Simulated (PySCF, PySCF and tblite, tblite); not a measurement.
# tetrahydropyran-4-one (C5H8O2): conformers and averaged spectra

Aim: find the conformers of tetrahydropyran-4-one (C5H8O2) (`O=C1CCOCC1`), weigh them, and average their properties.

Computed with tblite 0.8.0 (tight binding) and PySCF 2.14.0 (DFT, with response routines of our own); each step states its level. Atoms count from 0 throughout.

## 1. The molecule as given

15 atoms, charge 0, multiplicity 1; geometry from: MMFF94s geometry.

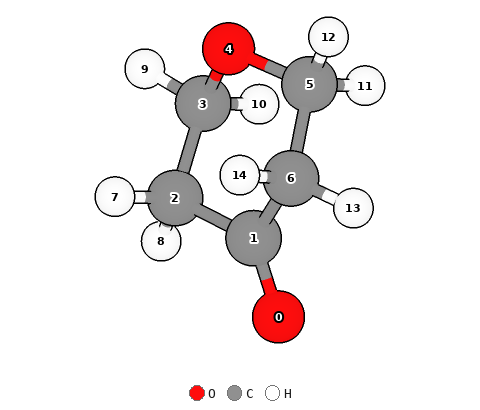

The starting geometry (oxygen red, carbon grey, hydrogen white), atoms numbered.

## 2. GFN2-xTB relaxation, conformer 1

The job: settings as JSON, then the geometry in Å.

```
{"job": {"xc": "GFN2-xTB", "basis": "xTB", "kind": "relax"}, "charge": 0, "multiplicity": 1}
O      0.592700     2.053700    -1.214400
C      0.341800     1.138300    -0.445500
C      1.421500     0.151900    -0.011500
C      0.820300    -1.232000    -0.064700
O     -0.375200    -1.302500     0.734500
C     -1.405900    -0.469500     0.177600
C     -0.990900     0.992500     0.237100
H      1.727500     0.426600     1.005700
H      2.280300     0.227300    -0.681500
H      1.527600    -1.959500     0.368200
H      0.595800    -1.555900    -1.084700
H     -1.620000    -0.789000    -0.845700
H     -2.313100    -0.625100     0.782300
H     -1.729200     1.620300    -0.258900
H     -0.877600     1.330900     1.279600
```

Run with:

```
OMP_NUM_THREADS=1 python ens_run.py task.json out
```

This one command runs the whole study; its stages follow in the order run.

Standard output:

```text
step      E/eV     max force
  0    -623.29292    1.937
  1    -623.34729    2.043
  2    -623.37958    0.612
  3    -623.39219    0.478
  4    -623.40588    0.220
  5    -623.40928    0.207
  6    -623.41221    0.159
  7    -623.41335    0.077
  8    -623.41384    0.043
  9    -623.41411    0.054
 10    -623.41439    0.047
 11    -623.41458    0.031
 12    -623.41458    0.031
 13    -623.41464    0.036
 14    -623.41480    0.038
 15    -623.41493    0.046
 16    -623.41514    0.055
 17    -623.41543    0.047
 18    -623.41580    0.054
 19    -623.41631    0.071
 20    -623.41688    0.087
 21    -623.41744    0.075
 22    -623.41794    0.057
 23    -623.41834    0.053
 24    -623.41862    0.043
 25    -623.41882    0.035
 26    -623.41902    0.039
 27    -623.41923    0.043
 28    -623.41941    0.029
 29    -623.41955    0.032
 30    -623.41967    0.032
 31    -623.41985    0.038
 32    -623.42006    0.043
 33    -623.42025    0.028
 34    -623.42037    0.021
 35    -623.42042    0.019
 36    -623.42045    0.012
 37    -623.42047    0.013
 38    -623.42049    0.011
 39    -623.42050    0.014
 40    -623.42052    0.010
 41    -623.42053    0.008
 42    -623.42053    0.005
 43    -623.42054    0.004
 44    -623.42054    0.003
```

Hardware: 1 thread of Arm Neoverse V1, shared host.

The energy fell by 0.128 eV, and the atoms moved 0.08 Å (root mean square).

**GFN2-xTB relaxation, conformer 2**

The job: settings as JSON, then the geometry in Å.

```
{"job": {"xc": "GFN2-xTB", "basis": "xTB", "kind": "relax"}, "charge": 0, "multiplicity": 1}
O     -0.410200    -2.476300     0.135600
C     -0.218900    -1.257800     0.059000
C     -1.322700    -0.264700     0.218800
C     -0.941600     0.987900    -0.572500
O      0.265800     1.579000    -0.082700
C      1.214500     0.672000     0.465400
C      1.168300    -0.702100    -0.168800
H     -1.447000    -0.035200     1.284800
H     -2.252600    -0.691000    -0.180100
H     -1.735200     1.733900    -0.493400
H     -0.806600     0.746000    -1.628600
H      2.208400     1.111500     0.336700
H      1.028100     0.615900     1.557200
H      1.339300    -0.653500    -1.248100
H      1.906000    -1.357500     0.294500
```

Standard output:

```text
step      E/eV     max force
  0    -623.15865    2.998
  1    -623.17132    3.517
  2    -623.23521    0.458
  3    -623.24515    0.373
  4    -623.26447    0.127
  5    -623.26559    0.105
  6    -623.26914    0.114
  7    -623.26977    0.067
  8    -623.27022    0.045
  9    -623.27041    0.034
 10    -623.27041    0.034
 11    -623.27049    0.027
 12    -623.27072    0.034
 13    -623.27081    0.043
 14    -623.27090    0.028
 15    -623.27095    0.017
 16    -623.27100    0.017
 17    -623.27103    0.012
 18    -623.27105    0.013
 19    -623.27107    0.010
 20    -623.27108    0.010
 21    -623.27109    0.006
 22    -623.27109    0.006
 23    -623.27110    0.006
 24    -623.27110    0.006
 25    -623.27111    0.005
 26    -623.27111    0.007
 27    -623.27112    0.009
 28    -623.27113    0.011
 29    -623.27115    0.012
 30    -623.27116    0.007
 31    -623.27116    0.004
```

Hardware: 1 thread of Arm Neoverse V1, shared host.

Relaxing gained 0.113 eV and moved the atoms by 0.03 Å on average (rms).

## 3. Shieldings, conformer 1: PBE0/pcSseg-1 in chloroform

The job: settings as JSON, then the geometry in Å.

```
{"job": {"xc": "PBE0", "basis": "pcSseg-1", "solvent": "chloroform", "kind": "nmr", "pop": true}, "charge": 0, "multiplicity": 1}
O      0.533466     1.950418    -1.370099
C      0.355177     1.165669    -0.475053
C      1.398024     0.183751     0.005077
C      0.802713    -1.234836    -0.052559
O     -0.390665    -1.328014     0.680914
C     -1.384957    -0.473619     0.178653
C     -0.957781     1.003507     0.254393
H      1.653828     0.417262     1.040143
H      2.293828     0.247639    -0.612149
H      1.489739    -1.957078     0.393132
H      0.626882    -1.510039    -1.103953
H     -1.616150    -0.729963    -0.866782
H     -2.272075    -0.647679     0.791031
H     -1.720250     1.645248    -0.186538
H     -0.816195     1.275723     1.301877
```

Standard output:

```text
coarse grid: 12568 points
cycle   1  E = -345.1522593997  dE =  1.094e+00  |g| = 8.752e-01  |ddm| = 3.401e+00
cycle   2  E = -344.8416347867  dE =  3.106e-01  |g| = 1.566e+00  |ddm| = 2.037e+00
cycle   3  E = -345.2887431100  dE = -4.471e-01  |g| = 1.742e-01  |ddm| = 1.489e+00
cycle   4  E = -345.2945812727  dE = -5.838e-03  |g| = 6.822e-02  |ddm| = 1.695e-01
cycle   5  E = -345.2953630493  dE = -7.818e-04  |g| = 1.903e-02  |ddm| = 5.571e-02
cycle   6  E = -345.2954292994  dE = -6.625e-05  |g| = 5.155e-03  |ddm| = 1.643e-02
cycle   7  E = -345.2954340791  dE = -4.780e-06  |g| = 8.538e-04  |ddm| = 3.703e-03
final grid: 121432 points
cycle   8  E = -345.3602073305  dE = -1.407e-05  |g| = 1.576e-02  |ddm| = 2.674e-02
cycle   9  E = -345.3601100350  dE =  9.730e-05  |g| = 2.795e-02  |ddm| = 2.821e-02
cycle  10  E = -345.3602528286  dE = -1.428e-04  |g| = 2.480e-03  |ddm| = 1.928e-02
cycle  11  E = -345.3602539447  dE = -1.116e-06  |g| = 3.334e-04  |ddm| = 1.654e-03
cycle  12  E = -345.3602539605  dE = -1.577e-08  |g| = 1.497e-04  |ddm| = 3.622e-04
cycle  13  E = -345.3602539650  dE = -4.569e-09  |g| = 2.359e-05  |ddm| = 1.399e-04
cycle  14  E = -345.3602539651  dE = -1.141e-10  |g| = 4.452e-06  |ddm| = 2.564e-05
converged SCF energy = -345.3602539651

GIAO shielding tensors (ppm)
atom      isotropic    diamagn.    paramagn.     s11        s22        s33       span
  0 O     -298.120     399.572    -697.691   -838.654   -372.753    317.048   1155.702
  1 C      -29.291     249.026    -278.317   -109.387    -89.597    111.111    220.498
  2 C      138.841     252.429    -113.588    120.294    133.789    162.439     42.145
  3 C      113.403     245.222    -131.819     79.072     95.388    165.750     86.679
  4 O      282.350     397.013    -114.663    232.887    296.169    317.994     85.107
  5 C      113.394     245.225    -131.831     79.080     95.367    165.735     86.655
  6 C      138.825     252.430    -113.606    120.294    133.772    162.409     42.115
  7 H       28.868      30.152      -1.284     26.365     27.277     32.963      6.598
  8 H       29.628      30.197      -0.569     26.338     27.997     34.549      8.211
  9 H       27.089      28.471      -1.382     22.490     26.288     32.488      9.997
 10 H       27.890      29.753      -1.863     22.830     27.846     32.994     10.164
 11 H       27.888      29.750      -1.862     22.833     27.841     32.991     10.159
 12 H       27.089      28.472      -1.382     22.492     26.287     32.488      9.996
 13 H       29.625      30.194      -0.568     26.335     27.995     34.546      8.211
 14 H       28.867      30.155      -1.287     26.365     27.278     32.960      6.594
```

It took 18 s on 1 thread of Arm Neoverse V1, shared host; peak memory 0.85 GiB.

This run: HOMO -7.24 eV, LUMO -0.53 eV; dipole 2.16 D.

## 4. Shieldings, conformer 2: PBE0/pcSseg-1 in chloroform

The job: settings as JSON, then the geometry in Å.

```
{"job": {"xc": "PBE0", "basis": "pcSseg-1", "solvent": "chloroform", "kind": "nmr", "pop": false}, "charge": 0, "multiplicity": 1}
O     -0.421354    -2.505123     0.133208
C     -0.222043    -1.320507     0.070590
C     -1.310011    -0.276891     0.189451
C     -0.922985     0.991186    -0.566927
O      0.267070     1.589588    -0.090510
C      1.204449     0.691466     0.471433
C      1.144499    -0.707051    -0.137084
H     -1.434178    -0.049441     1.252315
H     -2.255348    -0.677208    -0.177744
H     -1.700555     1.754047    -0.466712
H     -0.813548     0.753742    -1.636719
H      2.186489     1.143769     0.305440
H      1.040972     0.620112     1.558177
H      1.318428    -0.647956    -1.215591
H      1.913700    -1.351742     0.288762
```

Standard output:

```text
coarse grid: 12568 points
cycle   1  E = -345.1418793780  dE =  1.092e+00  |g| = 8.882e-01  |ddm| = 3.433e+00
cycle   2  E = -344.8159461540  dE =  3.259e-01  |g| = 1.599e+00  |ddm| = 2.107e+00
cycle   3  E = -345.2822409789  dE = -4.663e-01  |g| = 1.797e-01  |ddm| = 1.558e+00
cycle   4  E = -345.2884130508  dE = -6.172e-03  |g| = 6.967e-02  |ddm| = 1.753e-01
cycle   5  E = -345.2892242715  dE = -8.112e-04  |g| = 1.885e-02  |ddm| = 5.655e-02
cycle   6  E = -345.2892892722  dE = -6.500e-05  |g| = 5.214e-03  |ddm| = 1.596e-02
cycle   7  E = -345.2892941634  dE = -4.891e-06  |g| = 8.724e-04  |ddm| = 3.631e-03
final grid: 121432 points
cycle   8  E = -345.3535263316  dE = -1.732e-05  |g| = 1.577e-02  |ddm| = 2.705e-02
cycle   9  E = -345.3534289810  dE =  9.735e-05  |g| = 2.795e-02  |ddm| = 2.860e-02
cycle  10  E = -345.3535721375  dE = -1.432e-04  |g| = 2.526e-03  |ddm| = 1.961e-02
cycle  11  E = -345.3535732929  dE = -1.155e-06  |g| = 3.431e-04  |ddm| = 1.706e-03
cycle  12  E = -345.3535733100  dE = -1.703e-08  |g| = 1.498e-04  |ddm| = 3.585e-04
cycle  13  E = -345.3535733144  dE = -4.487e-09  |g| = 2.416e-05  |ddm| = 1.427e-04
cycle  14  E = -345.3535733146  dE = -1.204e-10  |g| = 4.229e-06  |ddm| = 2.527e-05
converged SCF energy = -345.3535733146

GIAO shielding tensors (ppm)
atom      isotropic    diamagn.    paramagn.     s11        s22        s33       span
  0 O     -305.184     399.157    -704.341   -868.512   -387.335    340.293   1208.805
  1 C      -31.716     249.475    -281.191   -109.318    -89.472    103.640    212.959
  2 C      143.597     253.373    -109.776    131.072    134.129    165.590     34.518
  3 C      122.197     244.669    -122.472     93.018    105.469    168.105     75.088
  4 O      329.692     396.181     -66.489    283.722    314.416    390.938    107.216
  5 C      122.213     244.682    -122.469     93.095    105.472    168.073     74.979
  6 C      143.595     253.383    -109.788    131.180    134.117    165.487     34.308
  7 H       28.609      30.004      -1.394     25.583     27.247     32.997      7.414
  8 H       29.420      29.702      -0.282     25.551     28.326     34.384      8.833
  9 H       27.286      28.217      -0.930     22.649     26.489     32.722     10.073
 10 H       27.346      29.956      -2.610     22.862     26.166     33.010     10.149
 11 H       27.290      28.219      -0.929     22.657     26.491     32.723     10.067
 12 H       27.343      29.961      -2.618     22.867     26.157     33.006     10.139
 13 H       28.614      30.000      -1.387     25.589     27.247     33.004      7.415
 14 H       29.419      29.700      -0.281     25.548     28.324     34.385      8.837
```

Run time: 16 s. Hardware: 1 thread of Arm Neoverse V1, shared host; peak memory 0.87 GiB.

This run: HOMO -7.18 eV, LUMO -0.52 eV; dipole 1.73 D.

## 5. Couplings, conformer 1: B3LYP/6-31G*+pcJ-1

The job: settings as JSON, then the geometry in Å.

```
{"job": {"xc": "B3LYP", "basis": {"default": "6-31G*", "H": "pcJ-1"}, "nuclei": ["H", "F", "P", "Si", "B"], "kind": "j"}, "charge": 0, "multiplicity": 1}
O      0.533466     1.950418    -1.370099
C      0.355177     1.165669    -0.475053
C      1.398024     0.183751     0.005077
C      0.802713    -1.234836    -0.052559
O     -0.390665    -1.328014     0.680914
C     -1.384957    -0.473619     0.178653
C     -0.957781     1.003507     0.254393
H      1.653828     0.417262     1.040143
H      2.293828     0.247639    -0.612149
H      1.489739    -1.957078     0.393132
H      0.626882    -1.510039    -1.103953
H     -1.616150    -0.729963    -0.866782
H     -2.272075    -0.647679     0.791031
H     -1.720250     1.645248    -0.186538
H     -0.816195     1.275723     1.301877
```

Standard output:

```text
coarse grid: 12568 points
cycle   1  E = -345.6564819322  dE =  1.087e+00  |g| = 9.645e-01  |ddm| = 3.444e+00
cycle   2  E = -345.1147263434  dE =  5.418e-01  |g| = 1.908e+00  |ddm| = 2.673e+00
cycle   3  E = -345.8291807302  dE = -7.145e-01  |g| = 2.490e-01  |ddm| = 2.034e+00
cycle   4  E = -345.8418175949  dE = -1.264e-02  |g| = 9.707e-02  |ddm| = 2.871e-01
cycle   5  E = -345.8434691011  dE = -1.652e-03  |g| = 3.126e-02  |ddm| = 9.278e-02
cycle   6  E = -345.8436645814  dE = -1.955e-04  |g| = 7.140e-03  |ddm| = 2.950e-02
cycle   7  E = -345.8436744206  dE = -9.839e-06  |g| = 1.301e-03  |ddm| = 5.744e-03
final grid: 121432 points
cycle   8  E = -345.7872127772  dE = -3.264e-05  |g| = 8.566e-03  |ddm| = 2.432e-02
cycle   9  E = -345.7871775005  dE =  3.528e-05  |g| = 1.568e-02  |ddm| = 1.839e-02
cycle  10  E = -345.7872284109  dE = -5.091e-05  |g| = 2.463e-03  |ddm| = 1.299e-02
cycle  11  E = -345.7872296211  dE = -1.210e-06  |g| = 2.841e-04  |ddm| = 1.959e-03
cycle  12  E = -345.7872296324  dE = -1.128e-08  |g| = 1.554e-04  |ddm| = 3.221e-04
cycle  13  E = -345.7872296368  dE = -4.412e-09  |g| = 3.528e-05  |ddm| = 1.549e-04
cycle  14  E = -345.7872296371  dE = -2.476e-10  |g| = 6.789e-06  |ddm| = 3.986e-05
converged SCF energy = -345.7872296371

Indirect spin-spin couplings (Hz)
  i      j    bonds     total        FC       PSO       DSO        SD
  7 H    8 H    2    -13.575   -13.298     1.812    -2.088         -
  7 H    9 H    3      7.400     7.341     0.098    -0.040         -
  7 H   10 H    3     12.301    13.156     1.769    -2.624         -
  7 H   11 H    5     -0.531    -0.027     1.151    -1.655         -
  7 H   12 H    5     -0.379    -0.006     0.826    -1.199         -
  7 H   13 H    4     -0.358     0.120     1.090    -1.568         -
  7 H   14 H    4      1.717     1.256    -0.999     1.460         -
  8 H    9 H    3      1.569     1.637     0.344    -0.412         -
  8 H   10 H    3      2.622     2.509     0.069     0.044         -
  8 H   11 H    5     -0.403    -0.064     0.733    -1.072         -
  8 H   13 H    4      2.078     2.671     1.268    -1.862         -
  8 H   14 H    4     -0.355     0.123     1.091    -1.568         -
  9 H   10 H    2    -11.530   -11.138     1.601    -1.993         -
  9 H   11 H    4     -0.934    -0.340     1.194    -1.788         -
  9 H   12 H    4      0.853     1.475     1.454    -2.076         -
  9 H   14 H    5     -0.377    -0.004     0.825    -1.199         -
 10 H   11 H    4      0.567    -0.028    -1.316     1.911         -
 10 H   12 H    4     -0.934    -0.340     1.195    -1.789         -
 10 H   13 H    5     -0.403    -0.064     0.734    -1.073         -
 10 H   14 H    5     -0.532    -0.028     1.150    -1.654         -
 11 H   12 H    2    -11.531   -11.139     1.601    -1.993         -
 11 H   13 H    3      2.610     2.498     0.071     0.041         -
 11 H   14 H    3     12.294    13.148     1.769    -2.624         -
 12 H   13 H    3      1.574     1.641     0.344    -0.411         -
 12 H   14 H    3      7.402     7.343     0.098    -0.038         -
 13 H   14 H    2    -13.559   -13.282     1.812    -2.089         -
```

Run time: 18 s. Hardware: 1 thread of Arm Neoverse V1, shared host; peak memory 0.88 GiB.

Key values: HOMO -6.66 eV, LUMO -0.55 eV; dipole 1.71 D.

## 6. Couplings, conformer 2: B3LYP/6-31G*+pcJ-1

The job: settings as JSON, then the geometry in Å.

```
{"job": {"xc": "B3LYP", "basis": {"default": "6-31G*", "H": "pcJ-1"}, "nuclei": ["H", "F", "P", "Si", "B"], "kind": "j"}, "charge": 0, "multiplicity": 1}
O     -0.421354    -2.505123     0.133208
C     -0.222043    -1.320507     0.070590
C     -1.310011    -0.276891     0.189451
C     -0.922985     0.991186    -0.566927
O      0.267070     1.589588    -0.090510
C      1.204449     0.691466     0.471433
C      1.144499    -0.707051    -0.137084
H     -1.434178    -0.049441     1.252315
H     -2.255348    -0.677208    -0.177744
H     -1.700555     1.754047    -0.466712
H     -0.813548     0.753742    -1.636719
H      2.186489     1.143769     0.305440
H      1.040972     0.620112     1.558177
H      1.318428    -0.647956    -1.215591
H      1.913700    -1.351742     0.288762
```

Standard output:

```text
coarse grid: 12568 points
cycle   1  E = -345.6439201818  dE =  1.088e+00  |g| = 9.788e-01  |ddm| = 3.462e+00
cycle   2  E = -345.0782803793  dE =  5.656e-01  |g| = 1.948e+00  |ddm| = 2.736e+00
cycle   3  E = -345.8214700666  dE = -7.432e-01  |g| = 2.553e-01  |ddm| = 2.088e+00
cycle   4  E = -345.8348158166  dE = -1.335e-02  |g| = 9.669e-02  |ddm| = 2.914e-01
cycle   5  E = -345.8364511547  dE = -1.635e-03  |g| = 3.048e-02  |ddm| = 9.023e-02
cycle   6  E = -345.8366357982  dE = -1.846e-04  |g| = 7.282e-03  |ddm| = 2.786e-02
cycle   7  E = -345.8366459735  dE = -1.018e-05  |g| = 1.349e-03  |ddm| = 5.613e-03
cycle   8  E = -345.8366463266  dE = -3.531e-07  |g| = 4.600e-04  |ddm| = 1.999e-03
final grid: 121432 points
cycle   9  E = -345.7795071133  dE = -3.629e-05  |g| = 7.165e-03  |ddm| = 2.579e-02
cycle  10  E = -345.7794891844  dE =  1.793e-05  |g| = 1.176e-02  |ddm| = 1.425e-02
cycle  11  E = -345.7795183102  dE = -2.913e-05  |g| = 2.373e-03  |ddm| = 9.901e-03
cycle  12  E = -345.7795193956  dE = -1.085e-06  |g| = 3.256e-04  |ddm| = 2.043e-03
cycle  13  E = -345.7795194116  dE = -1.596e-08  |g| = 1.524e-04  |ddm| = 3.250e-04
cycle  14  E = -345.7795194158  dE = -4.221e-09  |g| = 3.382e-05  |ddm| = 1.445e-04
cycle  15  E = -345.7795194160  dE = -2.256e-10  |g| = 6.524e-06  |ddm| = 3.767e-05
converged SCF energy = -345.7795194160

Indirect spin-spin couplings (Hz)
  i      j    bonds     total        FC       PSO       DSO        SD
  7 H    8 H    2    -19.022   -18.853     1.726    -1.896         -
  7 H    9 H    3      6.306     6.313     0.194    -0.201         -
  7 H   10 H    3     14.286    15.149     1.789    -2.652         -
  7 H   12 H    5      0.790     0.227    -1.296     1.860         -
  7 H   13 H    4     -2.410    -1.849     1.243    -1.804         -
  7 H   14 H    4     -0.318     0.043     0.764    -1.125         -
  8 H    9 H    3      2.160     2.175     0.240    -0.255         -
  8 H   10 H    3      2.009     1.972     0.185    -0.147         -
  8 H   11 H    5     -1.035    -0.435     1.327    -1.926         -
  8 H   12 H    5     -0.525    -0.097     0.968    -1.396         -
  8 H   13 H    4     -0.315     0.048     0.767    -1.130         -
  8 H   14 H    4     -0.400     0.199     1.303    -1.902         -
  9 H   10 H    2    -11.288   -10.940     1.577    -1.926         -
  9 H   11 H    4     -0.559     0.065     1.477    -2.100         -
  9 H   12 H    4     -0.683    -0.245     0.893    -1.331         -
  9 H   14 H    5     -1.039    -0.439     1.326    -1.926         -
 10 H   11 H    4     -0.694    -0.254     0.897    -1.337         -
 10 H   12 H    4      0.897     1.554     1.427    -2.084         -
 10 H   13 H    5      0.789     0.228    -1.290     1.851         -
 10 H   14 H    5     -0.528    -0.099     0.969    -1.398         -
 11 H   12 H    2    -11.307   -10.959     1.577    -1.925         -
 11 H   13 H    3      6.290     6.297     0.194    -0.201         -
 11 H   14 H    3      2.162     2.177     0.240    -0.255         -
 12 H   13 H    3     14.279    15.143     1.789    -2.652         -
 12 H   14 H    3      1.995     1.958     0.188    -0.151         -
 13 H   14 H    2    -19.065   -18.897     1.726    -1.894         -
```

Run time: 19 s. Hardware: 1 thread of Arm Neoverse V1, shared host; peak memory 0.88 GiB.

In short: HOMO -6.71 eV, LUMO -0.56 eV; dipole 1.35 D.

[end of part 1 of 2]
